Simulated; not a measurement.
# B2SbAs (ordered alloy on zincblende lattice): testing the settings of Wannier runs

Which of these Wannier inputs for B2SbAs (ordered alloy on zincblende lattice) end well? Each is run as it stands.

Computed with an electronic-structure code (plane waves, PAW; the settings change from run to run, as each input shows, unless a step's input says otherwise).

2 further runs of the same task are left out: 2 that didn't finish. Runs told in other sessions of the task aren't counted.

### Step 1. The system as given

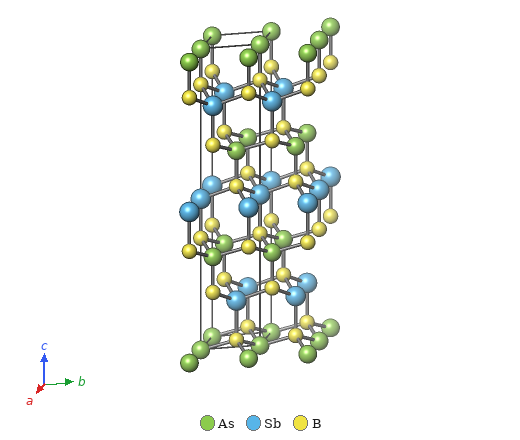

The starting structure, seen slightly off an axis (arsenic green, antimony blue, boron yellow). 2×2×1 cells are drawn. Atoms on the faces are drawn again on the opposite ones. The cell drawn here is the conventional one.

Coordinates:

```xyz
4
Lattice="1.7774 1.0262 5.8121 -1.7774 1.0262 5.8121 0.0000 -2.0524 5.8121" Properties=species:S:1:pos:R:3 pbc="T T T"
As    0.0000    0.0000    0.0231
Sb    0.0000    0.0000    8.7052
B     0.0000    0.0000   10.9847
B     0.0000    0.0000    2.0822
```

The cell was relaxed beforehand with r2SCAN; those runs aren't shown. No run includes spin-orbit coupling, which matters for Sb.

### Step 2. Try 1

Input file input.yaml:

```yaml
crystal:
  lattice:
    - [1.7774494909, 1.026210942, 5.8120721117]
    - [-1.7774494909, 1.026210942, 5.8120721117]
    - [0.0, -2.052421884, 5.8120721117]
  atoms:
    - { symbol: As, position: [0.001327493, 0.001327493, 0.001327493] }
    - { symbol: Sb, position: [0.4992616356, 0.4992616356, 0.4992616356] }
    - { symbol: B, position: [0.6299940887, 0.6299940887, 0.6299940887] }
    - { symbol: B, position: [0.1194167828, 0.1194167828, 0.1194167828] }
kpoints:
  mp_grid: { grid: [6, 6, 6] }
  band_path:
    path:
      - [[0.0, 0.0, 0.0], [-0.5, -0.5, -0.5], [-0.5, -0.1874502312293, -0.8125497687707]]
      - [[-0.1874502312293, 0.1874502312293, -0.5], [-4.420104697407e-18, 1.369378811454e-16, -0.5], [0.0, 0.0, 0.0], [-7.509195383422e-17, 0.3437251156146, -0.3437251156146]]
      - [[-0.3437251156146, 1.32517776448e-16, -0.6562748843854], [-0.5, 6.18387835266e-17, -0.5], [0.0, 0.0, 0.0]]
    npoints: 10
hamiltonian:
  xc: pbe
scf:
  occupations: { method: fixed }
  n_extra_bands: 6
output:
  forces: false
  stress: false
  eigenvalues: true
  wannier:
    kmesh: [6, 6, 6]
    projections:
      - { species: Sb, l: s, shell: 5 }
      - { species: B, l: s, shell: 2 }
      - { species: As, l: p, shell: 4 }
    minimise: true
    write_hr: true
    conv_tol: 1.0e-08
    max_iter: 3000
    disentanglement: { window: [0.93, 23.74], frozen_window: [6.43, 12.54] }
```

Run with:

```
$ dft run input.yaml --threads 4 --pin off --max-ram 3686MiB --backend cpu --events-out ev --progress --plain --runs-dir out
```

The log of the run:

```text
Warning: RAYON_NUM_THREADS=4 ignored (pool sized by the plan → 4); use --threads N
basis.fft_grid_basis auto: the FFT boxes are laid along the combinations [[1, 0, -1], [0, 1, -1], [0, 0, 1]] of the cell's own vectors, 3.555, 3.555 and 6.164 Å long. The dense box has 24×24×45 points. Along the cell's own vectors, as sized, it would have 45×45×45, 3.52 times as many. Of the 6 symmetry operations that the crystal satisfies within crystal.symmetry.tolerance (time reversal apart; of a slab, those that keep its plane) the dense box along the cell's own vectors carries 6, and the one as laid loses 4 of those. basis.fft_grid_basis: typed keeps the cell's own vectors: state it where this run's energies or levels are differenced outside the engine with another run's, or held beside a run that keeps those vectors.
scf.n_extra_bands = 6 over 18 filled bands (N_el = 36.0): the run solves 24 bands
Engine: dft, aarch64-unknown-linux-gnu
Pseudopotentials: kind: paw
Pseudopotential: As, paw, valence charge 15, recommended cutoff 420 eV (normal), As.paw
Pseudopotential: Sb, paw, valence charge 15, recommended cutoff 420 eV (normal), Sb.paw
Pseudopotential: B, paw, valence charge 3, recommended cutoff 420 eV (normal), B.paw
Functional definition: PBE
  parameter kappa = 0.804
  parameter beta = 0.06672455060314922
  exchange = pbe_x(kappa = kappa, mu = beta*pi^2/3)
  correlation = pbe_c(beta = beta)
Crystal: 4 atoms, lattice volume = 63.609 Å³
Basis set: ecut = 420 eV, 1219 PW (Γ), FFT grids on a1−a3, a2−a3, a3
Bands: 24, of which v1, the nominal top of the filled ones, is band 18 counted from 1 (17 counted from 0)
Symmetry: 6 space group operations
Space group: R3m (ITA 160), of the structure as read, at distance tolerance 4.0e-5 Å
k-points: 32 of 216 (time reversal used)
Non-local potential: As, projectors of the file, l = 0: 2, l = 1: 2, l = 2: 3, l = 3: 1
Non-local potential: Sb, projectors of the file, l = 0: 2, l = 1: 2, l = 2: 2, l = 3: 2
Non-local potential: B, projectors of the file, l = 0: 2, l = 1: 2, l = 2: 1
PAW form: soft (Blöchl's): semilocal exchange-correlation on the pseudo side does not see the compensation charge
PAW one-centre angular grid: As, 590 points (default); XC on 64 Gauss nodes
PAW one-centre angular grid: Sb, 590 points (default); XC on 64 Gauss nodes
PAW one-centre angular grid: B, 110 points (default); XC on 64 Gauss nodes
Initial density: superposition of atomic densities (neutral atoms: chi_scale 0, normalization atom), corrected by the library's trained network
Initial wavefunctions: pseudopotential atomic-orbital guess
Functional: x = pbe(κ = 0.804, μ = 0.2195149727645171), c = pbe(β = 0.06672455060314922)
SCF iter   1: F=—  HF=-11651.484866 eV  |F-HF|=—  |Δ(HF+E_count)|=         —  Δρ=2.23e-3  dr2=1.24e-2  ethr=1.77e-3  ⟨swp⟩=5.0  Hψ=3059  notcnv=0  defer=124
preconditioner: auto → none  [insulator: Δε(μ)=0.865 eV  Ē_g=10.491 eV  n_scr=16 (ndim 8)  ℏωp=18.6 eV  f_vac=0.003  ε∞_Penn≈4.2]
SCF iter   2: F=—  HF=-11651.482025 eV  |F-HF|=—  |Δ(HF+E_count)|=   2.84e-3  Δρ=1.78e-3  dr2=4.84e-3  ethr=3.45e-5  ⟨swp⟩=2.9  Hψ=1544  notcnv=0  defer=126
SCF iter   3: F=—  HF=-11651.480877 eV  |F-HF|=—  |Δ(HF+E_count)|=   1.15e-3  Δρ=5.70e-4  dr2=1.91e-4  ethr=1.35e-5  ⟨swp⟩=2.3  Hψ=961  notcnv=0  defer=126
SCF iter   4: F=—  HF=-11651.480929 eV  |F-HF|=—  |Δ(HF+E_count)|=   5.19e-5  Δρ=3.04e-4  dr2=4.43e-5  ethr=5.30e-7  ⟨swp⟩=2.0  Hψ=1084  notcnv=0  defer=125
SCF iter   5: F=—  HF=-11651.480957 eV  |F-HF|=—  |Δ(HF+E_count)|=   2.84e-5  Δρ=8.79e-5  dr2=3.04e-6  ethr=1.23e-7  ⟨swp⟩=2.1  Hψ=954  notcnv=0  defer=54
SCF iter   6: F=—  HF=-11651.480961 eV  |F-HF|=—  |Δ(HF+E_count)|=   3.80e-6  Δρ=2.52e-5  dr2=2.68e-7  ethr=8.43e-9  ⟨swp⟩=2.1  Hψ=1007  notcnv=0  defer=56
SCF iter   7: F=-11651.480962 eV  HF=-11651.480962 eV  |F-HF|=7.49e-9  |Δ(HF+E_count)|=   4.60e-7  Δρ=4.64e-6  dr2=1.17e-8  ethr=2.78e-10  ⟨swp⟩=8.4  Hψ=3167  notcnv=0
SCF 1 converged in 7 iterations: F = -11651.480962 eV  dr2 = 1.17e-8
NSCF: frozen V_eff on 73 k-points
NSCF: frozen V_eff on 34 k-points
the Wannier pass solved 34 of the 216 points of its mesh, and has the states at the others by symmetry: states obtained by the crystal's operations at points that were solved too leave a residual of 1.93e-13 eV (read by the count's bands and the next), within 5.56e-6 eV
NSCF: frozen V_eff on 34 k-points
the Wannier pass solved 34 of the 216 points of its mesh, and has the states at the others by symmetry: states obtained by the crystal's operations at points that were solved too leave a residual of 2.41e-13 eV (read by the count's bands and the next), within 5.56e-6 eV
NSCF: frozen V_eff on 34 k-points
the Wannier pass solved 34 of the 216 points of its mesh, and has the states at the others by symmetry: states obtained by the crystal's operations at points that were solved too leave a residual of 2.84e-13 eV (read by the count's bands and the next), within 5.56e-6 eV
SCF converged after 7 iterations
Free energy (F): -11651.480962 eV
Harris-Foulkes:  -11651.480962 eV  (|F-HF|=7.49e-9)
Internal energy: -11651.480962 eV  (E = F + TS)
E sigma→0 (E₀):  -11651.480962 eV
Fermi energy:    10.925928 eV
--- Per-component energies (eV) ---
  E_band       = -363.331101
  E_kinetic    = 406.105644
  E_local      = -3333.056920  (includes V_loc(G=0)·N_el)
  E_nonlocal   = -280.815704
  E_hartree    = 1685.828202
  E_xc         = -280.981946
  E_vxc        = -250.904184  (∫ρ·V_xc dr)
  E_paw        = -6572.725717  (= ΣΔE_a)
  E_vpaw       = -276.318887  (= ΣTr[D̂ρ^β])
  E_aug_tail   = 0.000001  (compensation charges beyond the density's cutoff)
  E_ewald      = -3275.834522
  E_smearing   = -0.000000  (= −TS)
  E_closure    = 0.000000  (closes the sum)
  Σ components = -11651.480962   (vs F -11651.480962, Δ=0.00e0)
--- Band table (eV; the first three rows and the last of 32) ---
  k-point 0: bands = ["-25.3706", "-25.3706", "-25.3692", "-25.3536", "-25.3536", "-18.2785", "-18.2785", "-18.2781", "-18.2243", "-18.2243", "-3.7829", "-0.9293", "2.4056", "8.8260", "8.8260", "10.6115", "10.9259", "10.9259", "12.3140", "13.7439", "13.7439", "13.8105", "14.4910", "15.3434"]
  k-point 1: bands = ["-25.3708", "-25.3691", "-25.3681", "-25.3541", "-25.3536", "-18.2829", "-18.2686", "-18.2683", "-18.2283", "-18.2231", "-3.4097", "-0.6360", "2.7454", "6.8387", "8.3373", "8.6902", "9.8894", "9.8916", "13.0564", "13.7740", "14.4660", "15.0406", "15.2004", "16.0996"]
  k-point 2: bands = ["-25.3714", "-25.3661", "-25.3658", "-25.3551", "-25.3536", "-18.2903", "-18.2541", "-18.2534", "-18.2330", "-18.2152", "-2.3631", "0.0597", "3.1279", "5.0210", "5.6808", "7.6318", "8.1892", "8.6687", "12.6112", "13.4411", "15.2000", "16.4118", "16.8233", "16.9858"]
  k-point 31: bands = ["-25.3706", "-25.3706", "-25.3692", "-25.3536", "-25.3536", "-18.2785", "-18.2785", "-18.2779", "-18.2243", "-18.2243", "-3.2053", "-2.3370", "5.8070", "6.2124", "9.1002", "9.1002", "10.2043", "10.2043", "12.3498", "14.0145", "14.6507", "14.6507", "15.5741", "15.5741"]
Error: a combination of the trial orbitals is all but absent from the optimal subspace at ik = 0: its weight there is 1.3e-15 of the largest combination's or less, which the computation cannot tell from zero, so that the projections give no starting gauge (the trial orbitals are those of output.wannier.projections, and ik = 0 is k-point 1 of the .win and .amn files); move output.wannier.disentanglement.frozen_window, whose bands are always kept in the subspace
```

It took 19 s on 4 threads of Arm Neoverse V1, shared host; peak memory 0.48 GiB.

**Diagnosis.** It ended in an error. Some combination of the trial orbitals has almost no weight, at one k point, in the states chosen from the window. Cure: choose trial orbitals that match the bands, or move the windows as the message advises.

### Step 3. Try 2

input.yaml: that of step 2 with these lines changed.

```diff
@@ -29,6 +29,3 @@
     kmesh: [6, 6, 6]
-    projections:
-      - { species: Sb, l: s, shell: 5 }
-      - { species: B, l: s, shell: 2 }
-      - { species: As, l: p, shell: 4 }
+    projections: [{ species: As, l: p, shell: 4 }]
     minimise: true
@@ -36,3 +33,3 @@
     conv_tol: 1.0e-08
-    max_iter: 3000
-    disentanglement: { window: [0.93, 23.74], frozen_window: [6.43, 12.54] }
+    max_iter: 1000
+    disentanglement: { window: [10.43, 10.98] }
```

Run with:

```
$ dft run input.yaml --threads 4 --pin off --max-ram 3686MiB --backend cpu --events-out ev --progress --plain --runs-dir out
```

The log of the run:

```text
Warning: RAYON_NUM_THREADS=4 ignored (pool sized by the plan → 4); use --threads N
basis.fft_grid_basis auto: the FFT boxes are laid along the combinations [[1, 0, -1], [0, 1, -1], [0, 0, 1]] of the cell's own vectors, 3.555, 3.555 and 6.164 Å long. The dense box has 24×24×45 points. Along the cell's own vectors, as sized, it would have 45×45×45, 3.52 times as many. Of the 6 symmetry operations that the crystal satisfies within crystal.symmetry.tolerance (time reversal apart; of a slab, those that keep its plane) the dense box along the cell's own vectors carries 6, and the one as laid loses 4 of those. basis.fft_grid_basis: typed keeps the cell's own vectors: state it where this run's energies or levels are differenced outside the engine with another run's, or held beside a run that keeps those vectors.
scf.n_extra_bands = 6 over 18 filled bands (N_el = 36.0): the run solves 24 bands
Engine: dft, aarch64-unknown-linux-gnu
Pseudopotentials: kind: paw
Pseudopotential: As, paw, valence charge 15, recommended cutoff 420 eV (normal), As.paw
Pseudopotential: Sb, paw, valence charge 15, recommended cutoff 420 eV (normal), Sb.paw
Pseudopotential: B, paw, valence charge 3, recommended cutoff 420 eV (normal), B.paw
Functional definition: PBE
  parameter kappa = 0.804
  parameter beta = 0.06672455060314922
  exchange = pbe_x(kappa = kappa, mu = beta*pi^2/3)
  correlation = pbe_c(beta = beta)
Crystal: 4 atoms, lattice volume = 63.609 Å³
Basis set: ecut = 420 eV, 1219 PW (Γ), FFT grids on a1−a3, a2−a3, a3
Bands: 24, of which v1, the nominal top of the filled ones, is band 18 counted from 1 (17 counted from 0)
Symmetry: 6 space group operations
Space group: R3m (ITA 160), of the structure as read, at distance tolerance 4.0e-5 Å
k-points: 32 of 216 (time reversal used)
Non-local potential: As, projectors of the file, l = 0: 2, l = 1: 2, l = 2: 3, l = 3: 1
Non-local potential: Sb, projectors of the file, l = 0: 2, l = 1: 2, l = 2: 2, l = 3: 2
Non-local potential: B, projectors of the file, l = 0: 2, l = 1: 2, l = 2: 1
PAW form: soft (Blöchl's): semilocal exchange-correlation on the pseudo side does not see the compensation charge
PAW one-centre angular grid: As, 590 points (default); XC on 64 Gauss nodes
PAW one-centre angular grid: Sb, 590 points (default); XC on 64 Gauss nodes
PAW one-centre angular grid: B, 110 points (default); XC on 64 Gauss nodes
Initial density: superposition of atomic densities (neutral atoms: chi_scale 0, normalization atom), corrected by the library's trained network
Initial wavefunctions: pseudopotential atomic-orbital guess
Functional: x = pbe(κ = 0.804, μ = 0.2195149727645171), c = pbe(β = 0.06672455060314922)
SCF iter   1: F=—  HF=-11651.484866 eV  |F-HF|=—  |Δ(HF+E_count)|=         —  Δρ=2.23e-3  dr2=1.24e-2  ethr=1.77e-3  ⟨swp⟩=5.0  Hψ=3059  notcnv=0  defer=124
preconditioner: auto → none  [insulator: Δε(μ)=0.865 eV  Ē_g=10.491 eV  n_scr=16 (ndim 8)  ℏωp=18.6 eV  f_vac=0.003  ε∞_Penn≈4.2]
SCF iter   2: F=—  HF=-11651.482025 eV  |F-HF|=—  |Δ(HF+E_count)|=   2.84e-3  Δρ=1.78e-3  dr2=4.84e-3  ethr=3.45e-5  ⟨swp⟩=2.9  Hψ=1544  notcnv=0  defer=126
SCF iter   3: F=—  HF=-11651.480877 eV  |F-HF|=—  |Δ(HF+E_count)|=   1.15e-3  Δρ=5.70e-4  dr2=1.91e-4  ethr=1.35e-5  ⟨swp⟩=2.3  Hψ=961  notcnv=0  defer=126
SCF iter   4: F=—  HF=-11651.480929 eV  |F-HF|=—  |Δ(HF+E_count)|=   5.19e-5  Δρ=3.04e-4  dr2=4.43e-5  ethr=5.30e-7  ⟨swp⟩=2.0  Hψ=1084  notcnv=0  defer=125
SCF iter   5: F=—  HF=-11651.480957 eV  |F-HF|=—  |Δ(HF+E_count)|=   2.84e-5  Δρ=8.79e-5  dr2=3.04e-6  ethr=1.23e-7  ⟨swp⟩=2.1  Hψ=954  notcnv=0  defer=54
SCF iter   6: F=—  HF=-11651.480961 eV  |F-HF|=—  |Δ(HF+E_count)|=   3.80e-6  Δρ=2.52e-5  dr2=2.68e-7  ethr=8.43e-9  ⟨swp⟩=2.1  Hψ=1007  notcnv=0  defer=56
SCF iter   7: F=-11651.480962 eV  HF=-11651.480962 eV  |F-HF|=7.49e-9  |Δ(HF+E_count)|=   4.60e-7  Δρ=4.64e-6  dr2=1.17e-8  ethr=2.78e-10  ⟨swp⟩=8.4  Hψ=3167  notcnv=0
SCF 1 converged in 7 iterations: F = -11651.480962 eV  dr2 = 1.17e-8
NSCF: frozen V_eff on 73 k-points
NSCF: frozen V_eff on 34 k-points
the Wannier pass solved 34 of the 216 points of its mesh, and has the states at the others by symmetry: states obtained by the crystal's operations at points that were solved too leave a residual of 1.93e-13 eV (read by the count's bands and the next), within 5.56e-6 eV
SCF converged after 7 iterations
Free energy (F): -11651.480962 eV
Harris-Foulkes:  -11651.480962 eV  (|F-HF|=7.49e-9)
Internal energy: -11651.480962 eV  (E = F + TS)
E sigma→0 (E₀):  -11651.480962 eV
Fermi energy:    10.925928 eV
--- Per-component energies (eV) ---
  E_band       = -363.331101
  E_kinetic    = 406.105644
  E_local      = -3333.056920  (includes V_loc(G=0)·N_el)
  E_nonlocal   = -280.815704
  E_hartree    = 1685.828202
  E_xc         = -280.981946
  E_vxc        = -250.904184  (∫ρ·V_xc dr)
  E_paw        = -6572.725717  (= ΣΔE_a)
  E_vpaw       = -276.318887  (= ΣTr[D̂ρ^β])
  E_aug_tail   = 0.000001  (compensation charges beyond the density's cutoff)
  E_ewald      = -3275.834522
  E_smearing   = -0.000000  (= −TS)
  E_closure    = 0.000000  (closes the sum)
  Σ components = -11651.480962   (vs F -11651.480962, Δ=0.00e0)
--- Band table (eV; the first three rows and the last of 32) ---
  k-point 0: bands = ["-25.3706", "-25.3706", "-25.3692", "-25.3536", "-25.3536", "-18.2785", "-18.2785", "-18.2781", "-18.2243", "-18.2243", "-3.7829", "-0.9293", "2.4056", "8.8260", "8.8260", "10.6115", "10.9259", "10.9259", "12.3140", "13.7439", "13.7439", "13.8105", "14.4910", "15.3434"]
  k-point 1: bands = ["-25.3708", "-25.3691", "-25.3681", "-25.3541", "-25.3536", "-18.2829", "-18.2686", "-18.2683", "-18.2283", "-18.2231", "-3.4097", "-0.6360", "2.7454", "6.8387", "8.3373", "8.6902", "9.8894", "9.8916", "13.0564", "13.7740", "14.4660", "15.0406", "15.2004", "16.0996"]
  k-point 2: bands = ["-25.3714", "-25.3661", "-25.3658", "-25.3551", "-25.3536", "-18.2903", "-18.2541", "-18.2534", "-18.2330", "-18.2152", "-2.3631", "0.0597", "3.1279", "5.0210", "5.6808", "7.6318", "8.1892", "8.6687", "12.6112", "13.4411", "15.2000", "16.4118", "16.8233", "16.9858"]
  k-point 31: bands = ["-25.3706", "-25.3706", "-25.3692", "-25.3536", "-25.3536", "-18.2785", "-18.2785", "-18.2779", "-18.2243", "-18.2243", "-3.2053", "-2.3370", "5.8070", "6.2124", "9.1002", "9.1002", "10.2043", "10.2043", "12.3498", "14.0145", "14.6507", "14.6507", "15.5741", "15.5741"]
Error: output.wannier: at mesh point 1 (counted from 0) output.wannier.disentanglement.window holds 0 states for 3 functions, beside 0 of inner shells that are left out. Raise the window's top, and output.wannier.disentanglement.top_band where it is typed. No Wannier file is written
```

Run time: 4.1 s. Hardware: 4 threads of Arm Neoverse V1, shared host; peak memory 0.4 GiB.

Diagnosis: It ended in an error. The outer window holds fewer states than functions. To mend it, widen it.

### Step 4. How the runs ended

| try | settings | ended | fault | time |
| --- | --- | --- | --- | --- |
| 1 | PBE, 6 functions, 6×6×6, window 0.93 to 23.74 eV, frozen 6.43 to 12.54 eV | stopped by an error | some combination of the trial orbitals has almost no weight, at one k point, in the states chosen from the window | 19 s |
| 2 | PBE, 3 functions, 6×6×6, window 10.43 to 10.98 eV | stopped by an error | the outer window holds fewer states than functions | 4.1 s |

**Reading.** 2 stopped by an error. No run passed without a fault or warning, so no result is quoted.
